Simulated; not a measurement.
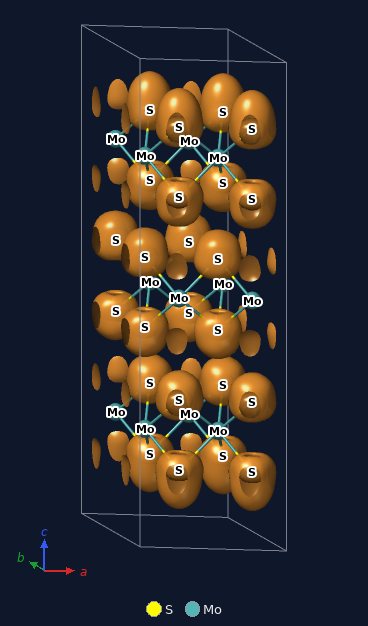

Figure. MoS2. Isosurface of the electron localisation function at 0.75 (orange), seen slightly off an axis. Core shells and regions of very low density are left out. Sticks mark near contacts.

Computed with an electronic-structure code, DFT LDA, spin-orbit coupling, plane waves, PAW.

In a PAW calculation such maps are meaningful between the atoms, not at the nuclei.

```yaml
crystal:
  lattice:
    - [3.16000, 0.00000, 0.00000]
    - [-1.58000, 2.73664, 0.00000]
    - [0.00000, 0.00000, 31.43000]
  atoms:
    - { symbol: S, position: [0.66667, 0.33333, 0.25777] }
    - { symbol: Mo, position: [0.33333, 0.66667, 0.30756] }
    - { symbol: S, position: [0.66667, 0.33333, 0.35729] }
    - { symbol: S, position: [0.33333, 0.66667, 0.45029] }
    - { symbol: Mo, position: [0.66667, 0.33333, 0.50000] }
    - { symbol: S, position: [0.33333, 0.66667, 0.54970] }
    - { symbol: S, position: [0.66667, 0.33333, 0.64271] }
    - { symbol: Mo, position: [0.33333, 0.66667, 0.69245] }
    - { symbol: S, position: [0.66667, 0.33333, 0.74223] }
```

### Describe the localisation domains.

At this value the surface marks out six regions wrapped around S (the valence shell of each), counted in one cell of 9 atoms. Counts are for one cell; the picture repeats the cell along the surface.

Values along the shortest contacts:
Mo–S (2.40 Å): the ELF peaks at about 0.85 in the valence shell of S, 0.8 Å from its nucleus, and is about 0.45 at the midpoint.

### Metal or insulator at this level of theory?

It is gapped, with a Kohn–Sham gap of 0.92 eV on the k-point mesh, an upper bound to the gap of this method.

The LDA single point with spin-orbit coupling behind this (9 atoms in its input) took 2.8 min on 2 threads of Arm Neoverse V2, with a peak memory of 1.8 GiB. The command was `dft run input.yaml --threads 2 --pin off --max-ram 6144MiB --backend cpu --events-out ev --progress --plain --runs-dir out`. The host was shared, so the time is rough. The program was a development build.
